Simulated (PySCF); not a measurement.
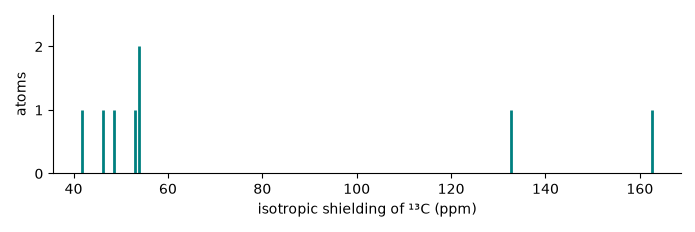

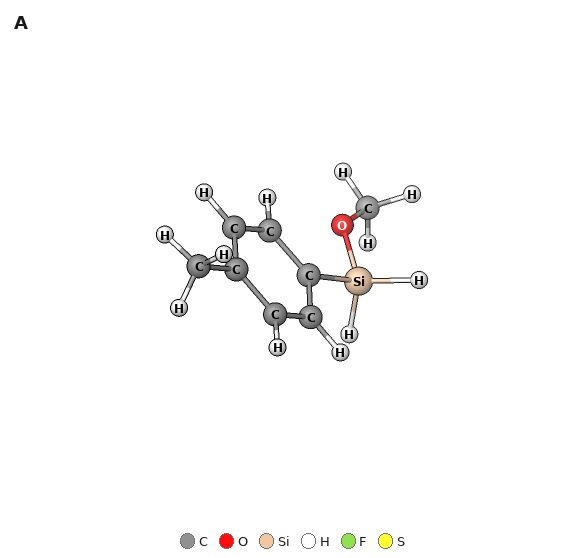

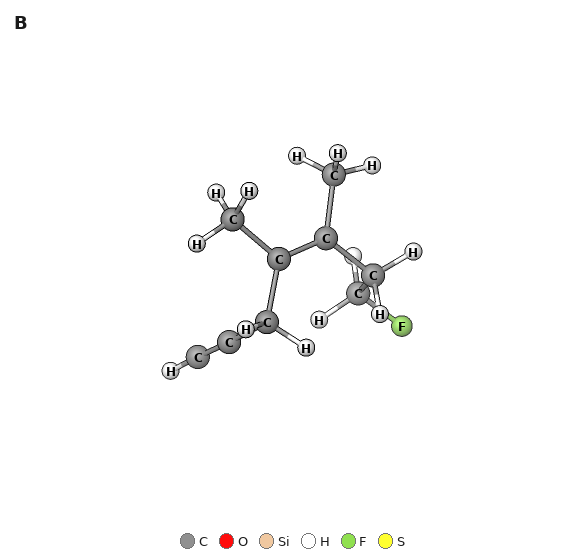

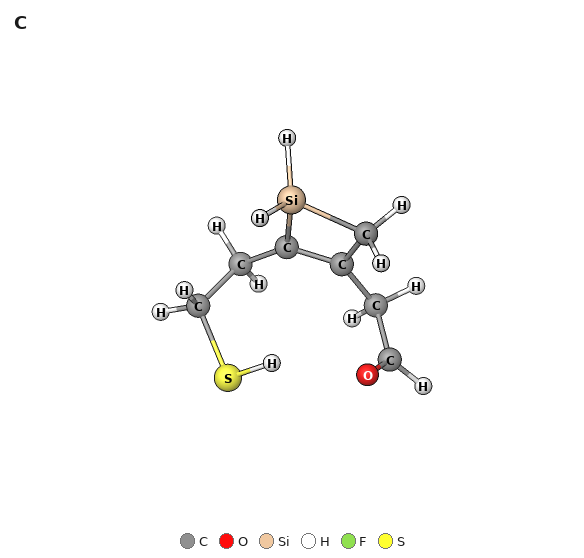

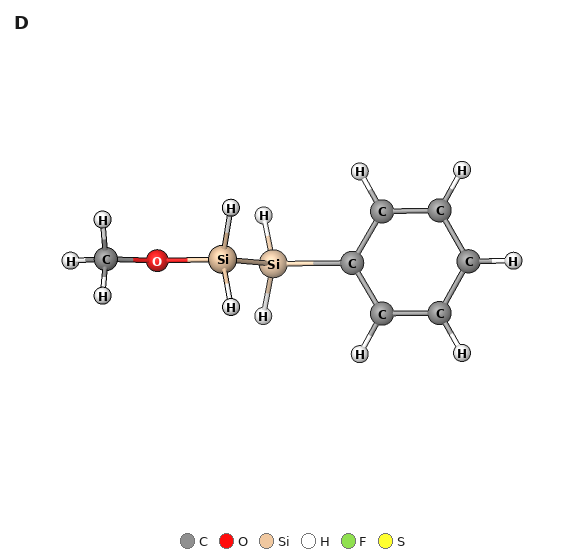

The sticks are computed shieldings of one of the molecules, for one fixed geometry (GFN2-xTB) with near-equal lines merged to their mean. Low shielding means a high chemical shift. Method: GIAO PBE0/pcSseg-1 NMR shielding, non-relativistic, gas phase (PySCF 2.14.0).

Which molecule gives this pattern?

Answer. A, `CO[SiH2]c1ccc(C)cc1`. Its 8 C atoms give lines at 41.7, 46.3, 48.6, 53.0, 54.0 (2 atoms), 132.8, 162.7 ppm.

The geometry is semi-empirical. Around Si such bond lengths and angles can be off by a tenth of an ångström or more and by several degrees, and values that hang on the shape move with them.

Run times: 4 timed runs behind this (PBE0/pcSseg-1 NMR shielding; inputs of 22 to 23 atoms) took 1.7 to 2 min of wall time each, on one thread of Arm Neoverse N1. The hosts were shared, so the times are rough.
